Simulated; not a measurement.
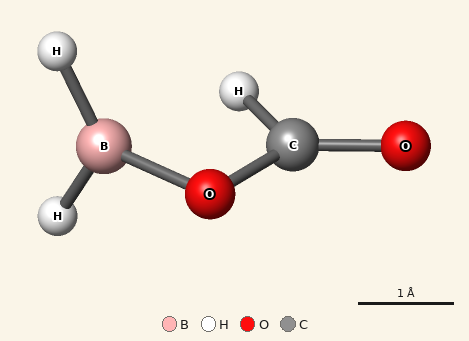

This is the input geometry for a constrained relaxation of CH3BO2. A ball-and-stick model, seen at a tilt.

The reaction that was planned forms B1–O5, H2–C6 and breaks B1–H2 (atoms numbered from 1 in input order).

These are results of RKS PBE0-D4/def2-SVP, not measurements.

Input file:
```yaml
crystal:
  periodic: [false, false, false]
  atoms:
    - {symbol: B, position_ang: [-0.600300, -0.741000, -0.152700]}
    - {symbol: H, position_ang: [0.738500, 0.267300, -0.719500]}
    - {symbol: H, position_ang: [-0.089800, -1.785400, -0.022200]}
    - {symbol: H, position_ang: [-1.435800, -0.507900, -0.937400]}
    - {symbol: O, position_ang: [-0.412300, 0.223500, 0.917900]}
    - {symbol: C, position_ang: [0.560600, 0.808300, 0.304300]}
    - {symbol: O, position_ang: [1.239100, 1.735100, 0.609700]}
basis:
  gaussian: {orbitals: def2-SVP}
hamiltonian: {xc: pbe0, dispersion: d4}
relax: {f_tol: 0.04, max_steps: 150, escape_saddle: false, constraints: [{distance: [0, 4]}, {distance: [1, 5]}, {distance: [0, 1]}]}
```

Launched with:
```bash
dft run in.yaml --threads 2 --pin off --events-out ev --progress --plain --max-ram 4352MiB
```

### What does the optimiser find from here?

The energy falls by 5.56 kJ/mol in 5 geometry steps. The largest force component left free by the constraints goes from 0.77 to 0.015 eV/Å. The largest moves after the best rigid fit, 0.040 Å, are those of B1, H3 and H4. Largest moves by element: B 0.040 Å, H 0.039 Å, O 0.021 Å, C 0.013 Å. Some distances before and after: B1–H3 1.170 → 1.205 Å, O5–C6 1.290 → 1.310 Å. Among the angles between lasting bonds that change: H2–C6–O7 119.9° → 122.1°. Cost: 7 s on 2 threads of Arm Neoverse V2 (shared host).

Step by step:

| step | E − E(0), kJ/mol | largest force component, eV/Å |
| --- | --- | --- |
| 0 | 0.00 | 0.7715 |
| 1 | -2.79 | 0.6117 |
| 2 | -5.36 | 0.2180 |
| 3 | -5.47 | 0.1089 |
| 4 | -5.55 | 0.0412 |
| 5 | -5.56 | 0.0145 |

Final geometry:

```xyz
7

B    -0.6235   -0.7423   -0.1205
H     0.7186    0.2457   -0.7147
H    -0.0570   -1.8025   -0.0353
H    -1.4376   -0.4904   -0.9727
O    -0.4152    0.2325    0.9370
C     0.5705    0.8140    0.2990
O     1.2442    1.7430    0.6072
```
